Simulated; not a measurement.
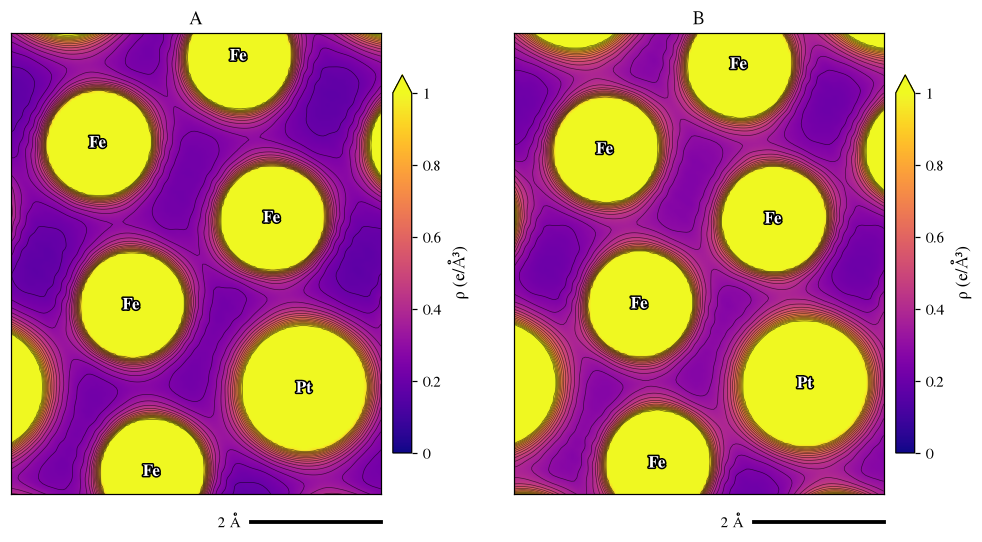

Fe4Pt. The valence electron density of two cells that differ in size and shape, on the (101) plane of each (indices in the axes of the calculation cell), at one length scale and on one colour scale: A has 13.5 Å³ an atom and B 11.9.

Space group I4/m; a structure generated by program, which may or may not match a known phase; spin-polarised.

All numbers below come from DFT PBE, scalar-relativistic, plane waves, PAW.

What does the compression do to the bonding and the properties?

Answer. From the larger cell to the smaller, the shortest Fe–Pt contact goes from 2.66 to 2.58 Å, and the density at its midpoint from 0.36 to 0.42 e/Å³; Fe–Fe goes from 2.54 to 2.44 Å, and the density at its midpoint from 0.3 to 0.36 e/Å³; the pressure goes from −9 to 13 GPa; the largest moment (Fe) goes from 2.8 to 2.6 μB.

Of two timed runs behind this (PBE fixed-volume relaxation; inputs of 5 atoms), the shorter took 5.9 min of wall time and the longer 6 min, on 4 threads of Arm Neoverse N1. The hosts were shared, and the program was a development build.
